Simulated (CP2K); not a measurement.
# Core excitations of ethylamine at the N K edge

The N K edge of one free molecule of ethylamine (C₂H₇N), computed by linear-response time-dependent DFT in CP2K (PBE with 45 % exact exchange, aug-cc-pVDZ basis) at a relaxed geometry; the core level is corrected by the GW2X method. Each line is drawn as a Gaussian of 0.6 eV full width. The dashed line marks the ionisation threshold.

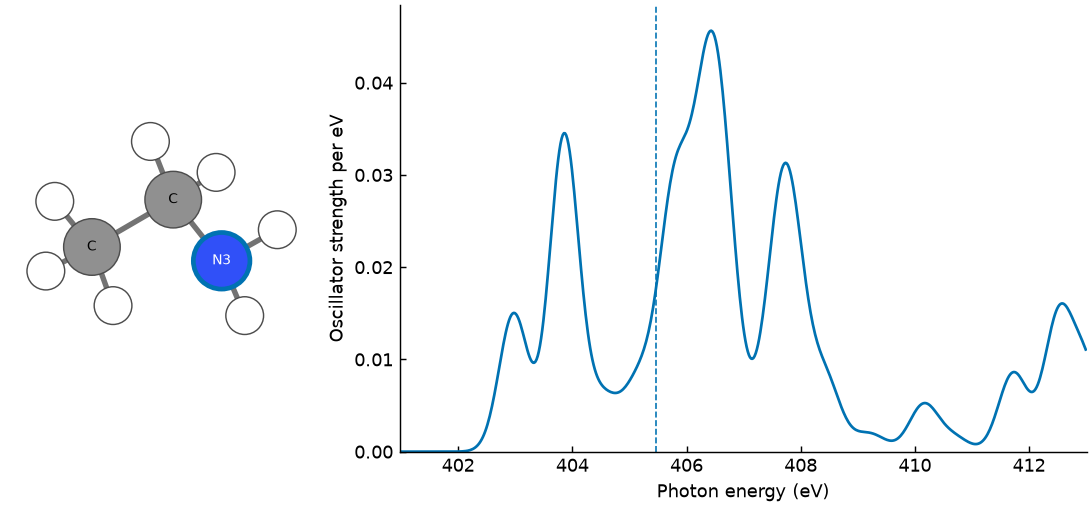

The first maximum lies at 403.0 eV, 2.5 eV below the threshold at 405.5 eV. Vibrations are left out, and the scale can be off by about 1 eV. Past the threshold the finite basis replaces the continuum by separate lines, which shouldn't be read one by one.

The run (CP2K, core-level spectrum, PBEh(45%), all-electron, C2H7N, 10 atoms, basis aug-cc-pVDZ) took 12 s on 2 threads of Arm Neoverse V2, shared host.
